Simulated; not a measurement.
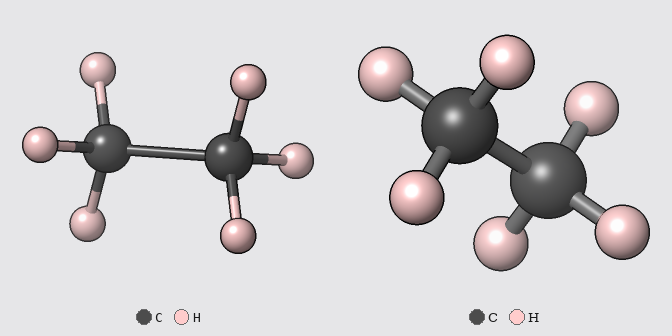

Two views of one molecule.

The geometry was computed by an optimisation with PBE0-D4/def2-TZVP.

Description:

Formula C2H6. This geometry has D3d symmetry. Coordination: 2 C tetrahedral.

More results for the same structure follow; atom numbers are the same in all pictures, views and colours differ.

## Geometry

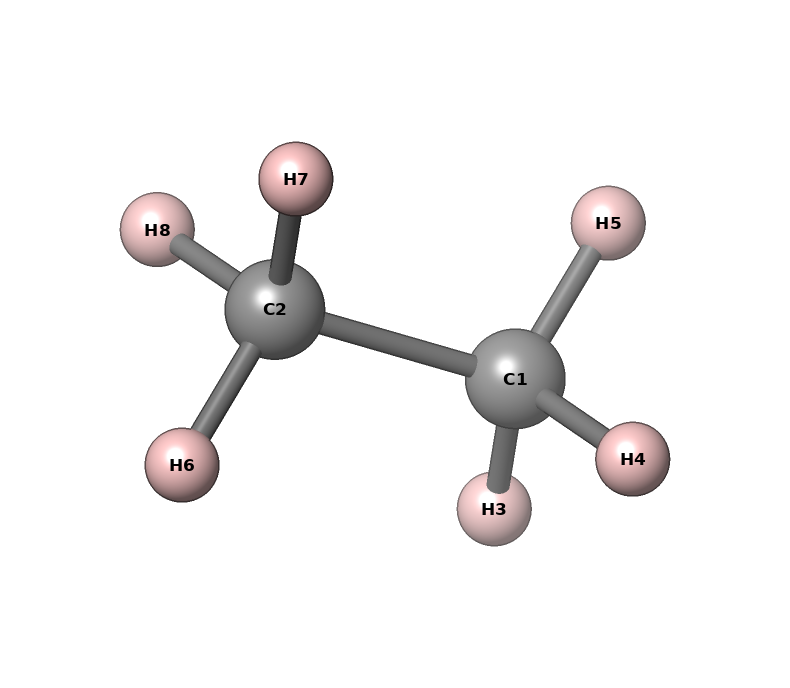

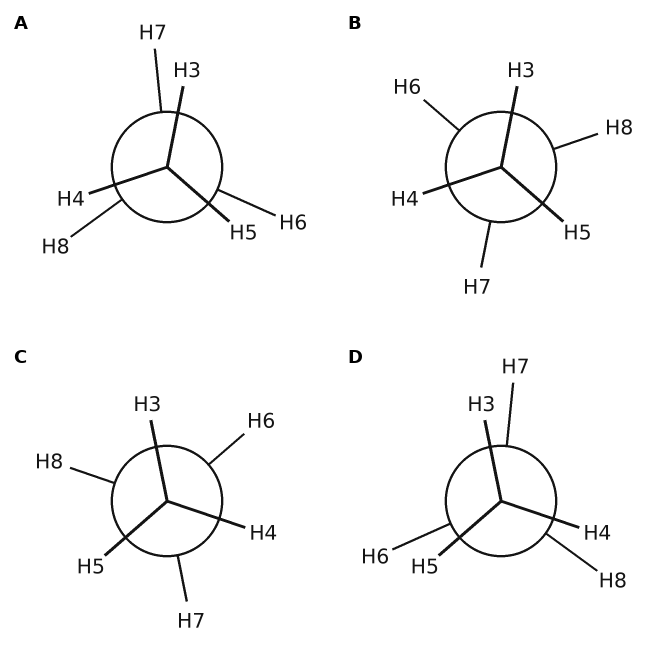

Depth is shown by fading: the farther an atom, the more it takes the colour of the background. Bonds that would overlap in a projection are set slightly apart.

Which Newman projection shows the view along C1–C2, with C1 in front?

C. The torsion angle H3–C1–C2–H6 is 60°, synclinal (gauche).

## Electronic properties

Method: RHF-CCSD(T), frozen core/def2-TZVPP.

Give the T1 diagnostic at this level.

0.008.

## Thermal motion

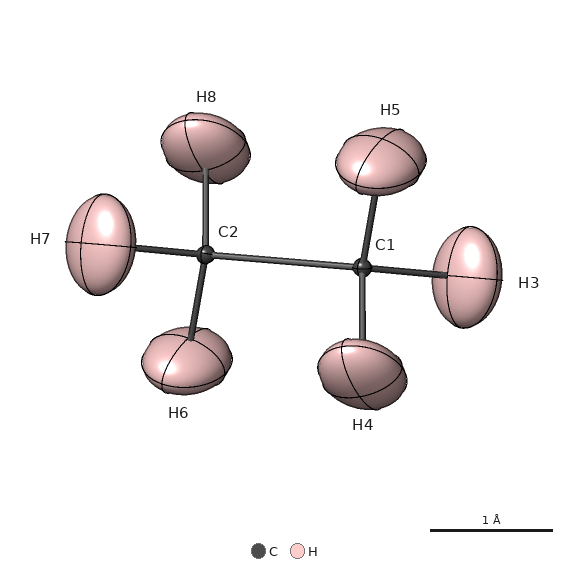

Displacement ellipsoids at the 50 % level, enlarged 2 times, from the internal vibrations of the free molecule (harmonic, no overall translation or rotation; no half-axis is drawn under 0.075 Å). Vibrations computed with RKS PBE0-D4/def2-TZVP. Temperature: 200 K.

Which atom has the largest mean-square displacement?

H3, H4, H5, H6, H7, H8, with U_eq = 0.0123 Å².

Does H7 move more along its bond or across it?

Across it: the root-mean-square amplitude is 0.073 Å along the bond and up to 0.135 Å across, since bending and torsion are softer than stretching.

Give the displacement parameters, one line for each set of equivalent atoms.

```json
{"atom": "C1, C2", "U_eq (Å²)": "0.00045", "rms amplitudes (Å)": "0.018, 0.018, 0.027"}
{"atom": "H3, H4, H5, H6…", "U_eq (Å²)": "0.0122", "rms amplitudes (Å)": "0.072, 0.115, 0.135"}
```

## Charges

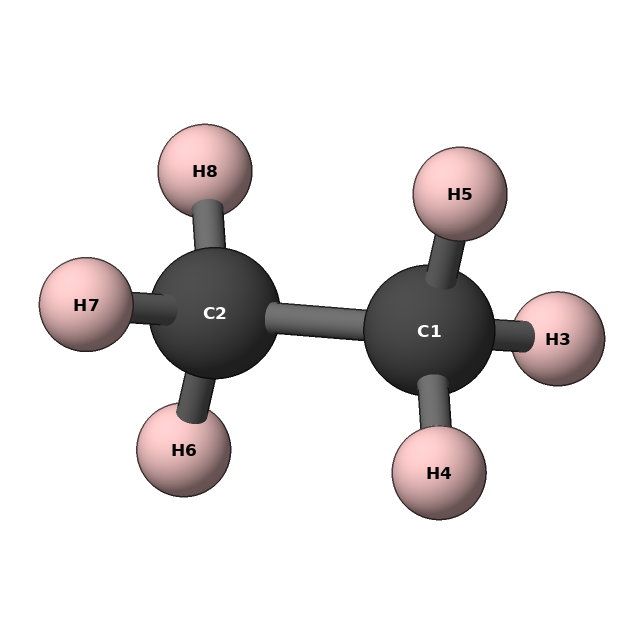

The questions are on Mulliken charges. Level of theory: RKS PBE0-D4/def2-TZVP.

Give the Mulliken charges atom by atom.

| atom | value (e) |
| --- | --- |
| C1 | −0.35 |
| C2 | −0.35 |
| H3 | 0.12 |
| H4 | 0.12 |
| H5 | 0.12 |
| H6 | 0.12 |
| H7 | 0.12 |
| H8 | 0.12 |

Mulliken values depend strongly on the basis set and can even reverse the polarity of a bond.

Wall-clock times with 8 atoms in the input: PBE0-D4/def2-TZVP relaxation, 1.9 s; CCSD(T)/def2-TZVPP, 3.8 s; PBE0-D4/def2-TZVP vibrational analysis, 16 s. They ran on 4 threads of Arm Neoverse V2. Launch command: `dft run in.yaml --threads 4 --pin off --events-out ev --progress --plain --max-ram 9574MiB`. This isn't a like-for-like benchmark. The hosts were shared, so the times are rough. The program was a development build.
